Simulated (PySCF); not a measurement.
## Electronic structure of C$_{5}$H$_{8}$O$_{3}$Si in real space

Input file:

```
{"job": {"kind": "nmr", "xc": "PBE0", "basis": "pcSseg-1"}, "charge": 0, "multiplicity": 1}
C     -1.455402     2.181098    -0.427004
O     -0.569175     1.124592    -0.742950
C     -0.288296     0.268695     0.263757
O     -0.845421     0.456266     1.472814
C     -0.377709    -0.551382     2.259630
C      0.454577    -1.350272     1.552994
C      0.528828    -0.826957     0.228772
Si     1.497988    -1.453123    -1.242325
O      1.223842    -0.476807    -2.511835
H     -1.564705     2.761439    -1.340853
H     -2.428147     1.794974    -0.111119
H     -1.046828     2.810288     0.368155
H     -0.721222    -0.563656     3.273514
H      0.969524    -2.218726     1.908562
H      1.045736    -2.797625    -1.605742
H      2.932314    -1.416315    -0.949931
H      0.637097     0.269541    -2.406350
```

Run with:

```sh
OMP_NUM_THREADS=1 python probes_run.py task.json out
```

Geometry: GFN2-xTB.

These are results of PBE0/pcSseg-1, SCF density, gas phase, non-relativistic (PySCF), not measurements.

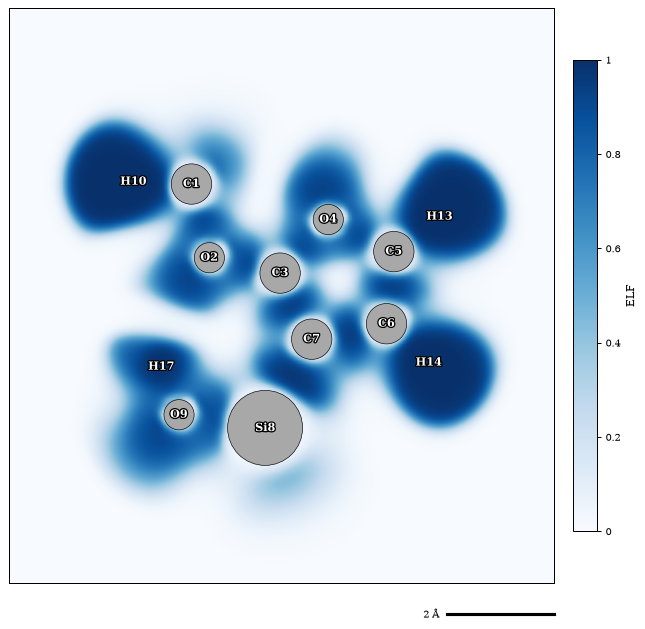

Figure 1. ELF on the plane of atoms Si8, O9 and H17. Grey discs cover the atomic cores.

Question: Describe what can be read from this map.

Answer:
- The section cuts through C, O, Si and H sites.
- C–O (1.34 Å): the ELF peaks at about 0.90 between the atoms, as expected for a shared but strongly polarised pair.
- C–C (1.35 Å): the ELF peaks at about 0.95 between the atoms (a covalent bond).
- Si–O (1.62 Å): the ELF peaks at about 0.85 between the atoms (a short, strongly polar bond).
- C–Si (1.87 Å): the ELF peaks at about 0.95 between the atoms (a shared electron pair).
- O–H (0.96 Å): the ELF climbs to about 1 towards the hydrogen, as it does in any bond to H (a covalent bond by its length).
- The ELF also peaks beside O9 and O4, away from the bonds: lone-pair regions.

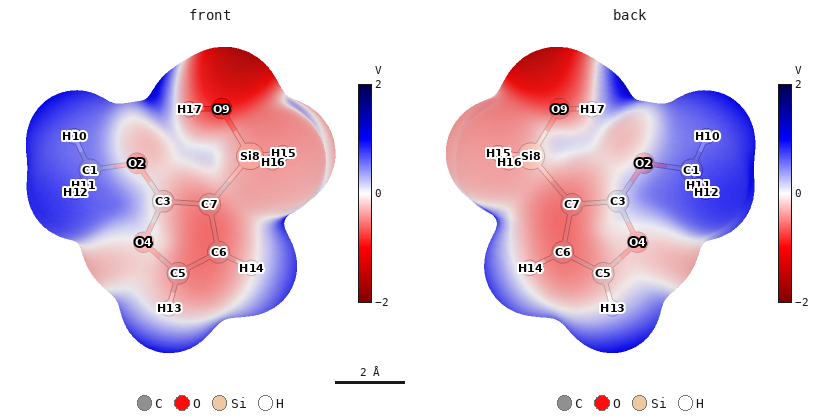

Figure 2. The molecular electrostatic potential painted on the density surface at 0.001 e/bohr³, seen from the front and from behind; the colour scale runs from red (negative) to blue (positive).

Question: Describe the electrostatic potential map.

Answer: The most negative region (about −1.5 V, or −35 kcal/mol for a unit charge) lies over O9, the most positive (about +1.1 V, or +25 kcal/mol for a unit charge) over H17. O9 is a likely acceptor of a hydrogen bond.

Question: How polar is the molecule by this calculation?

Answer: Its dipole moment is 3.44 D.

Timing: the PBE0/pcSseg-1 NMR shielding run behind this (17 atoms in its input) needed 83 s (wall time) on one thread of Arm Neoverse N1, with a peak memory of 0.88 GiB. The host was shared with other jobs, which can slow a run.
